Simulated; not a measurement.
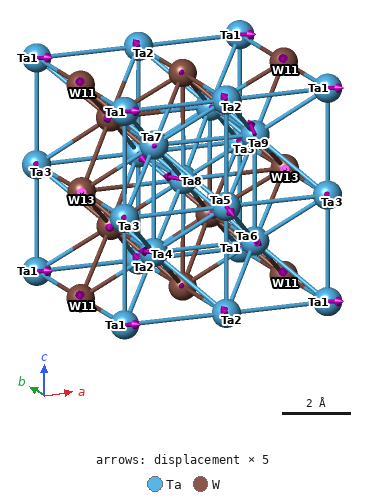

This is a relaxation of solid Ta₅W₃ (a generated structure, set up in P1) (coarse preliminary run). The starting structure is drawn; purple arrows show the displacements (the part carried along by the change of the cell is left out), 5 times their true length.

The picture is a ball-and-stick view of the cell of the calculation, seen slightly off an axis.

Case: elements placed on the bcc lattice at random.

Method: DFT PBE, scalar-relativistic, plane waves, PAW.

Input
```yaml
crystal:
  lattice:
    - [6.53901584, 0.0, 0.0]
    - [0.0, 6.53901584, 0.0]
    - [0.0, 0.0, 6.53901584]
  atoms:
    - { symbol: Ta, position: [0.0002073438, 0.0047092411, 0.9988565805] }
    - { symbol: Ta, position: [0.4993385989, 0.9995945267, 0.999813011] }
    - { symbol: Ta, position: [0.9975968183, 0.000248118, 0.4994333131] }
    - { symbol: Ta, position: [0.2498732308, 0.2512026712, 0.2487077184] }
    - { symbol: Ta, position: [0.4991141312, 0.0013466112, 0.500193415] }
    - { symbol: Ta, position: [0.7481333391, 0.2524496214, 0.2483592883] }
    - { symbol: Ta, position: [0.252285931, 0.2517704952, 0.7518431902] }
    - { symbol: Ta, position: [0.5044638544, 0.5018395747, 0.5001507291] }
    - { symbol: Ta, position: [0.7470128585, 0.2470844954, 0.7474502353] }
    - { symbol: Ta, position: [0.7461375671, 0.7546243943, 0.7538778807] }
    - { symbol: W, position: [0.9973247427, 0.4979802496, 0.0004027907] }
    - { symbol: W, position: [0.5010846984, 0.5010852782, 0.9998745352] }
    - { symbol: W, position: [0.000699108, 0.4944155255, 0.5014805234] }
    - { symbol: W, position: [0.2541020494, 0.7506879717, 0.2479843621] }
    - { symbol: W, position: [0.7421086213, 0.753146779, 0.2528737917] }
    - { symbol: W, position: [0.2532306461, 0.7545522005, 0.7545913716] }
  symmetry: { detect: false }
basis:
  ecutwfc: 420
kpoints:
  mp_grid: { grid: [2, 2, 2], shift: [0.5, 0.5, 0.5] }
hamiltonian:
  xc: pbe
scf:
  occupations: { method: gaussian, width: 0.1 }
  lower_state_search: "off"
output:
  forces: true
  stress: true
  eigenvalues: true
relax:
  adjacent_minimum: "off"
  f_tol: 0.04
  max_steps: 50
  cell: { stress_tol: 0.3 }
```

Run as
```bash
dft run input.yaml --threads 4 --pin off --max-ram 9216MiB --backend cpu --events-out ev --progress --plain --runs-dir out
```

**Atoms of which element are displaced furthest, and by how much?**

Tantalum: up to 0.17 Å, against 0.08 Å for tungsten.

**What did the optimiser do to the structure, and how much energy did it gain?**

After 12 accepted moves (16 points after the start) the energy has fallen by 54.1 meV per atom. The largest force component goes from 1.2 to 0.04 eV/Å. The pressure goes from 1.96 to 0.04 GPa. The line search rejected the trial steps at points 1, 11, 13 of the run, counted from 0. The SCF was repeated once at an unchanged geometry on a basis and grid sized afresh for the cell, which shifted the energy by 0.1 meV per atom at most. The atom that moves furthest relative to the cell is Ta10 (0.17 Å roughly along [1 −2 0]). Largest moves by element: Ta 0.17 Å, W 0.08 Å. The volume changes by +1.0 %, with a 6.539 → 6.515 Å (−0.4 %), b 6.539 → 6.652 Å (+1.7 %), c 6.539 → 6.520 Å (−0.3 %), β 90.0° → 88.9°, γ 90.0° → 89.4°. Among the contacts that change: Ta9–Ta10 3.220 → 3.535 Å, Ta5–Ta8 3.273 → 3.535 Å, Ta1–W11 3.226 → 3.473 Å, Ta5–Ta9 2.797 → 3.008 Å. The space group (tolerance 0.01 Å) goes from P1 (No. 1) to P-1 (No. 2). The run took 79 s on 4 threads of Intel(R) Xeon(R) Platinum 8259CL CPU @ 2.50GHz (Skylake/Cascade Lake), with other jobs on the host, peak memory 1 GiB.

Limits of the set-up: the k-point mesh may be coarse for a cell with partly filled bands.
